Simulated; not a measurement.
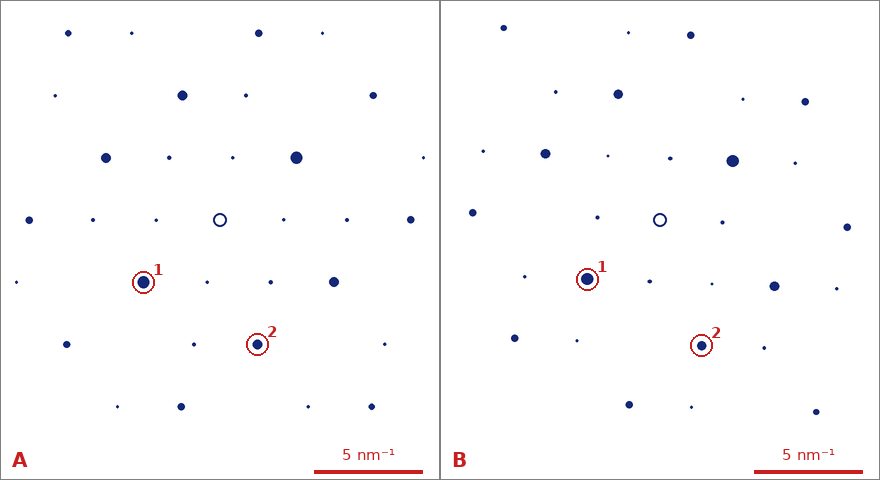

Kinematic electron diffraction patterns (120 kV, B = 0.5 Å², same scale) along [100] of the run's own cell, for the start and the end of one relaxation of AlSi2 with DFT PBE, scalar-relativistic, plane waves, PAW. k mesh 8×8×10. The start is a generated model structure, and the relaxation ends in the nearest stationary point of its symmetry, not necessarily the ground state. Spot 1 is 0 0 -2 and spot 2 is 0 3 -1 in both.

Start structure:

```
Al Si
1.0
     5.34517    0.00000    0.00000
     0.00000    5.34517    0.00000
     0.00000    0.00000    4.34321
Al Si
2 4
Cartesian
  0.0000 0.0000 0.0000
  2.6726 2.6726 2.1716
  1.7635 1.7635 0.0000
  0.9090 4.4361 2.1716
  3.5816 3.5816 0.0000
  4.4361 0.9090 2.1716
```

### Which pattern belongs to the start structure, and which to the relaxed one?

A is the start: its cell gives d(1) = 2.172 Å, d(2) = 1.648 Å and an angle of 67.7°. B is the relaxed structure, with d(1) = 2.286 Å (+5.3 %), d(2) = 1.618 Å (-1.8 %) and 69.3°.

### Summarise the relaxation behind the change.

The volume changed by -0.7 % to 20.53 Å³ an atom; with the mean shift removed, the atoms moved by up to 0.05 Å relative to the cell; the space group stayed P4_2/mnm (No. 136); the free energy fell by 13 meV an atom. Relaxed cell: a = 5.191 Å, b = 5.191 Å, c = 4.572 Å, α = 90.00°, β = 90.00°, γ = 90.00°.

The PBE cell relaxation behind this (6 atoms in its input) took 2.1 min of wall time on one thread of Arm Neoverse V1, with a peak memory of 0.46 GiB. The command was `dft run input.yaml --threads 1 --pin off --max-ram 2560MiB --backend cpu --events-out ev --progress --plain --runs-dir out`. The host was shared, and the program was a development build.
